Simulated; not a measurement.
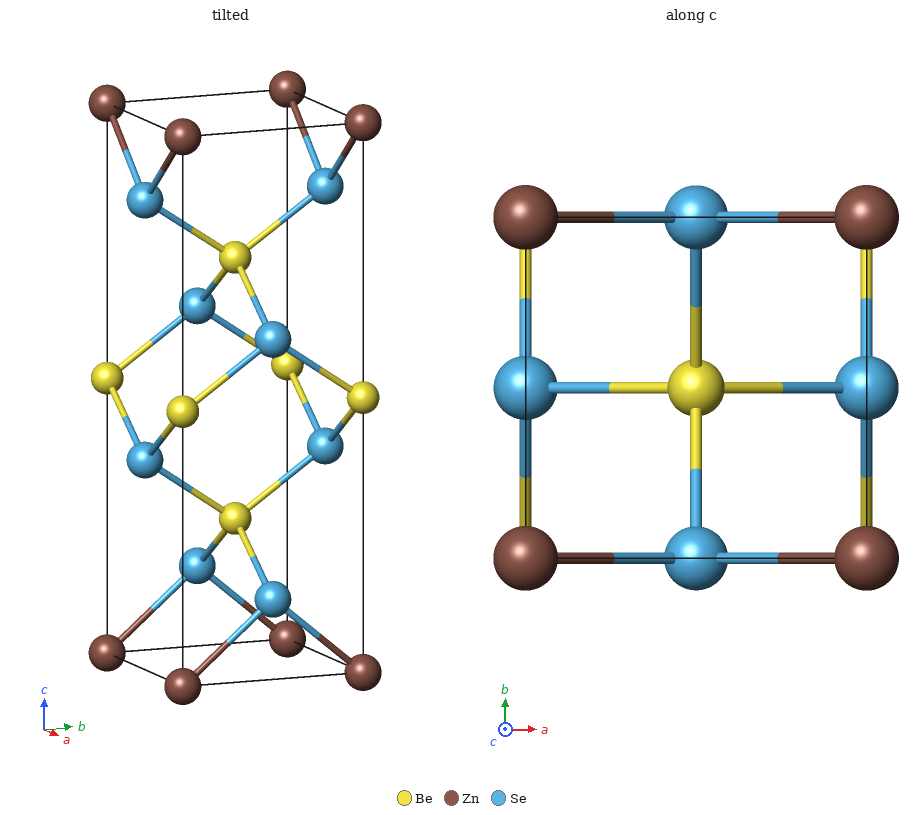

Structure drawing (ball-and-stick), viewed slightly off an axis and along the c axis. One conventional unit cell is framed, with atoms on its boundary repeated.

Be₃ZnSe₄, space group P-4m2 (No. 115), a = 3.746 Å, b = 3.746 Å, c = 10.720 Å, α = 90.00°, β = 90.00°, γ = 90.00°. The structure was taken from a structure type filled with these elements by a generator (whether the compound takes this form wasn't checked). Earlier steps of the study may have refined or changed the cell and positions. A calculation with the program used it as input.

This one geometry was computed with an electronic-structure code (DFT, plane waves, PAW) at three levels of theory: LDA, PBE and r2SCAN.

Question: Which level gives the highest pressure at this volume, and what does that say about its equilibrium volume?

Answer: Highest: PBE (0.0 GPa), which points to the largest equilibrium volume. Lowest, with the smallest volume: LDA (-4.6 GPa). Levels within 0.5 GPa of each other can't be told apart.

Question: How does the band gap change with the level of theory?

Answer: LDA: a gap of 2.46 eV, direct; PBE: a gap of 2.61 eV, direct; r2SCAN: a gap of 3.07 eV, direct.

Question: Collect the results in a table.

Answer:
| level | cutoff (eV) | k-mesh of the run's cell | gap (eV) | pressure (GPa) |
| --- | --- | --- | --- | --- |
| LDA | 420 | 6×6×2 | 2.46 | -4.6 |
| PBE | 420 | 6×6×2 | 2.61 | 0.0 |
| r2SCAN | 500 | 6×6×2 | 3.07 | -1.2 |

Gaps are taken on the k-mesh, the band path or extra points of each run.

Wall-clock times with 8 atoms in the input: PBE single point, 1.7 min; LDA single point, 1.7 min; r2SCAN single point, 2.2 min. They ran on one thread of Intel Xeon 6975P-C (Granite Rapids). Launch command: `dft run input.yaml --threads 1 --pin off --max-ram 2560MiB --backend cpu --events-out ev --progress --plain --runs-dir out`. The times give a sense of scale, and aren't a controlled comparison. The hosts were shared, so the times are rough. The program was a development build.
